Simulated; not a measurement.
# CH$_{7}$AlBeSi: what the fields show

The calculation's input:

```
crystal:
  periodic: [false, false, false]
  atoms:
    - {symbol: C, position_ang: [0.430497, -2.732412, 0.008056]}
    - {symbol: Al, position_ang: [-0.274262, -4.276433, 0.955720]}
    - {symbol: Be, position_ang: [-0.646475, -2.122017, -1.095736]}
    - {symbol: Si, position_ang: [0.955789, -1.384604, 1.205219]}
    - {symbol: H, position_ang: [-1.532555, -1.656334, -1.980780]}
    - {symbol: H, position_ang: [1.309788, -3.086765, -0.568949]}
    - {symbol: H, position_ang: [0.198460, -5.737891, 0.543581]}
    - {symbol: H, position_ang: [-1.320529, -4.062103, 2.135401]}
    - {symbol: H, position_ang: [1.752205, -1.917934, 2.360148]}
    - {symbol: H, position_ang: [1.800205, -0.342991, 0.538750]}
    - {symbol: H, position_ang: [-0.249384, -0.708240, 1.780343]}
basis:
  gaussian:
    orbitals: def2-TZVPD
hamiltonian:
  xc: pbe0
output:
  forces: true
  orbitals: {seedname: orbitals}
```

Command:

```sh
dft run input.yaml --threads 2 --pin off --max-ram 4350MiB --events-out events.jsonl --progress --plain --runs-dir runs
```

Geometry: PBE0-D3(BJ)/def2-SVP.

Level of theory: isolated molecule in a Gaussian basis; Kohn-Sham density functional theory, functional PBE0.

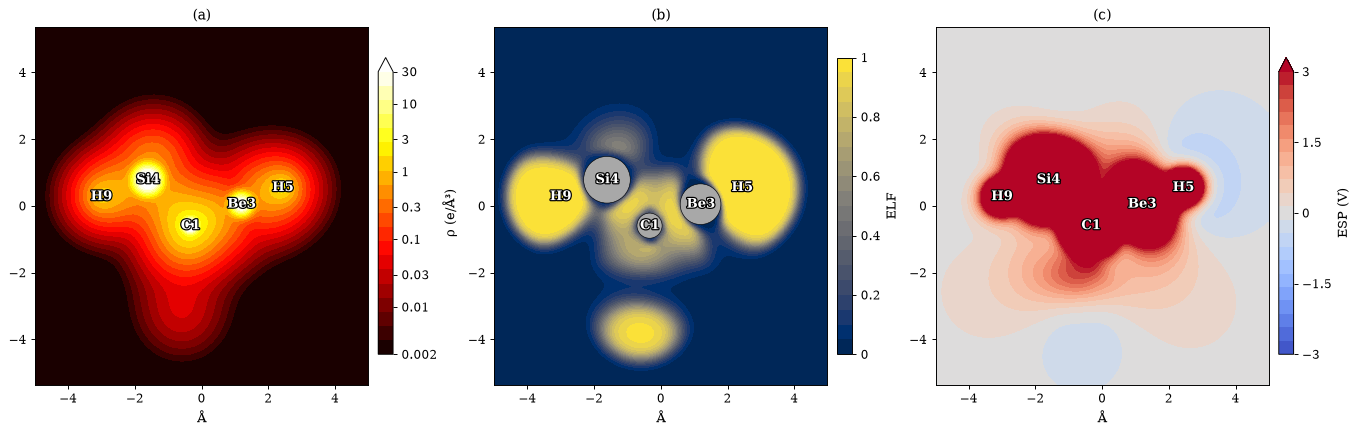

Figure 1. (a) total electron density; (b) electron localisation function; (c) molecular electrostatic potential on the plane of atoms Be3, C1 and Si4. Grey discs cover the atomic cores in the ELF map.

What do the fields say about this system?

The plane passes through C, Be, Si and H nuclei. C–Be (1.66 Å): ρ is about 0.96 e/Å³ halfway; the ELF peaks at about 0.95 between the atoms (a shared but strongly polarised pair). C–Si (1.88 Å): the density is about 0.88 e/Å³ at the midpoint; the ELF peaks at about 0.90 between the atoms, as expected for a shared electron pair. Be–H (1.34 Å): ρ at the midpoint is about 0.67 e/Å³; the ELF climbs to about 1 towards the hydrogen. Si–H (1.50 Å): the density is about 0.78 e/Å³ at the midpoint; the ELF climbs to about 1 towards the hydrogen. In this plane, outside the dense part of the molecule, the potential is most negative (−0.5 V) near H5.

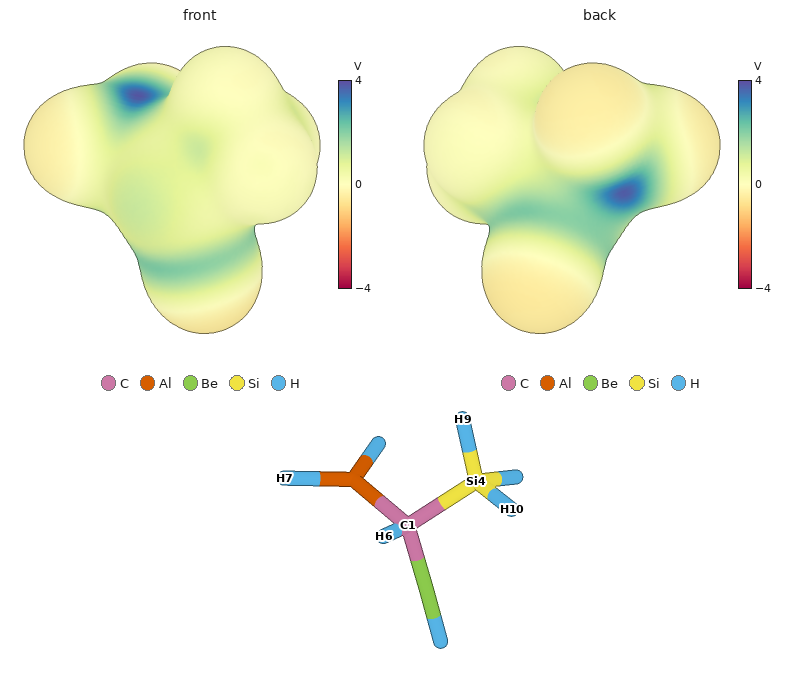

Figure 2. The electrostatic potential painted on the density surface at 0.002 e/bohr³, seen from the front and from behind; the colour scale runs from red (negative) to blue (positive). The bare structure is drawn below in the same view.

Describe the electrostatic potential map.

The most negative region (about −0.5 V) lies over H5, the most positive (about +3.7 V) over Al2.

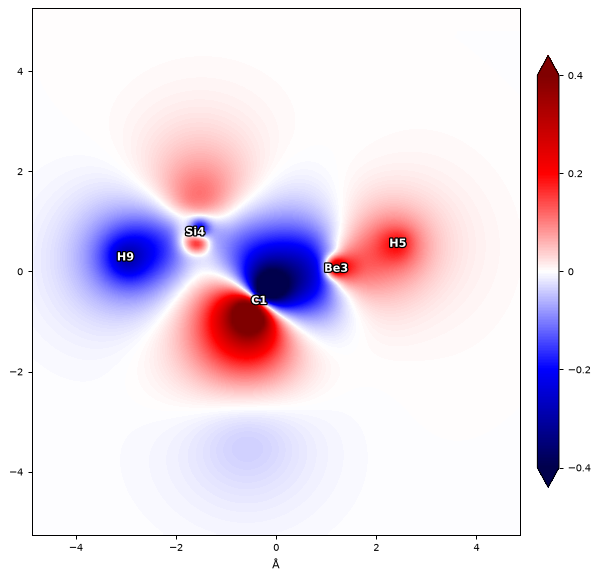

Figure 3. The HOMO on the plane of atoms Be3, C1 and Si4 (values in Å⁻³ᐟ²; the overall sign is arbitrary).

Where does this orbital lie, and at what energy?

Its weight (Hirshfeld) is mainly on C1 (about 35 %), Al2 (about 15 %), Si4 (about 10 %), Be3 (about 10 %), H7 (about 10 %) and H10 (about 5 %). Its energy is −8.00 eV.

Run time: the run behind this (11 atoms in its input) took 6.9 s of wall time on 2 threads of Arm Neoverse V1. The host was shared, and the program was a development build.
